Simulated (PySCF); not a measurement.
## Electronic structure of C2H5F3Si in real space

```xyz
11

C    -1.4078    0.5619    0.6457
Si   -0.1734   -0.7868    0.2615
C     1.4454    0.0616   -0.3655
F     1.2260    0.7615   -1.4923
F     2.4247   -0.8160   -0.6289
F     1.9230    0.9299    0.5434
H    -1.0122    1.2284    1.4270
H    -1.6062    1.1660   -0.2526
H    -2.3609    0.1402    0.9989
H     0.2041   -1.5813    1.4650
H    -0.6269   -1.6934   -0.8313
```

Geometry: PBE0-D3(BJ)/def2-SVP.

These are results of PySCF 2.14.0, wB97X-D/def2-SVPD, SCF density, gas phase, not measurements.

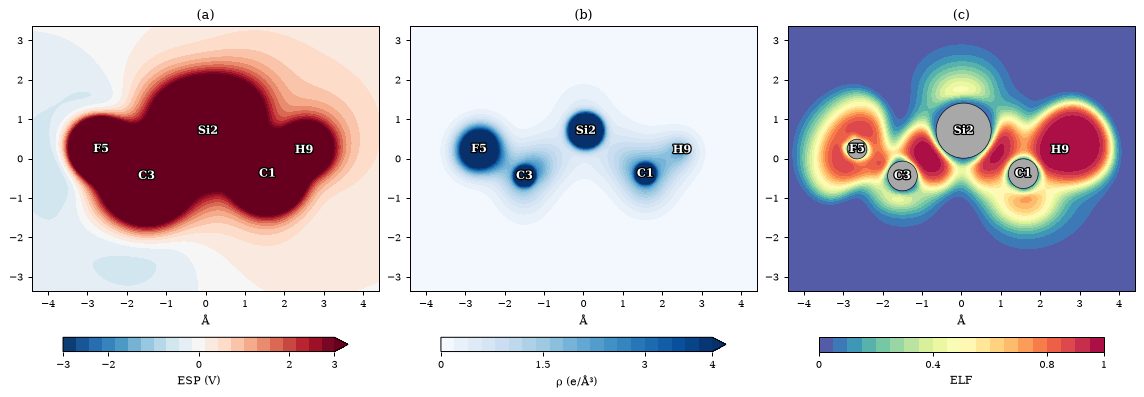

Figure 1. (a) electrostatic potential; (b) total electron density; (c) ELF on the plane of atoms Si2, C3 and F5. Grey discs cover the atomic cores in the ELF map.

### What does the map show?

- The section cuts through C, Si, F and H sites.
- C–F (1.34 Å): ρ at the midpoint is about 2.4 e/Å³; the ELF peaks at about 0.85 between the atoms (a polar covalent bond).
- C–Si (1.87 Å): ρ is about 0.97 e/Å³ halfway; the ELF peaks at about 0.95 between the atoms (a covalent bond).
- C–H (1.10 Å): ρ is about 1.9 e/Å³ halfway; the ELF climbs to about 1 towards the hydrogen, as it does in any bond to H; an ordinary covalent bond to hydrogen.
- C–Si (1.93 Å): ρ is about 0.96 e/Å³ halfway; the ELF peaks at about 1 between the atoms; a shared electron pair.
- The ELF also peaks beside F5, away from the bonds: lone-pair regions.
- In this plane, outside the dense part of the molecule, the potential is most negative (−0.7 V) near F5.

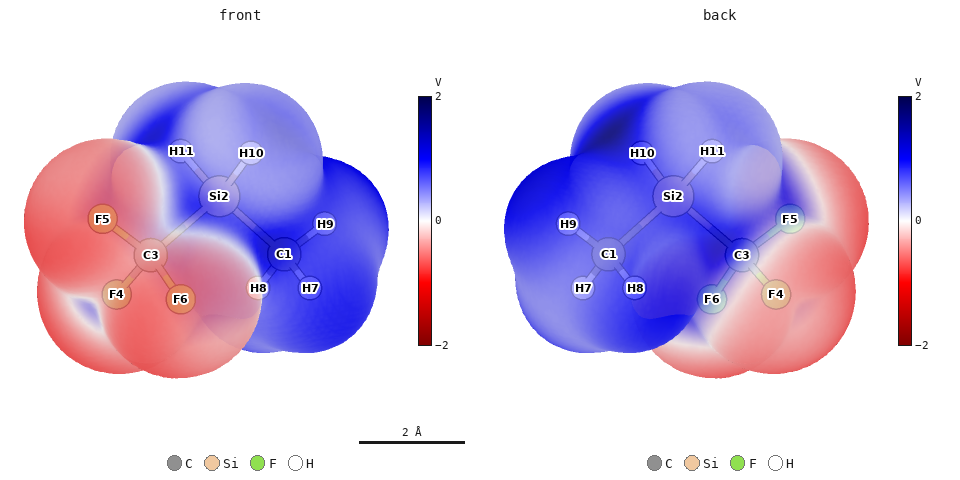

Figure 2. The molecular electrostatic potential painted on the density surface at 0.002 e/bohr³, seen from the front and from behind; red is negative and blue positive.

### Where is the surface potential most negative and most positive?

The most negative region (about −0.7 V) lies over F4, F5 and F6, the most positive (about +1.6 V) over Si2.

### What dipole moment does the calculation give?

Its dipole moment is 2.69 D.

Cost: the TDDFT wB97X-D/def2-SVPD run behind this (11 atoms in its input) took 22 s (wall time) on one thread of Intel Xeon Platinum 8559C, with a peak memory of 0.8 GiB. The host was shared with other jobs, which can slow a run.
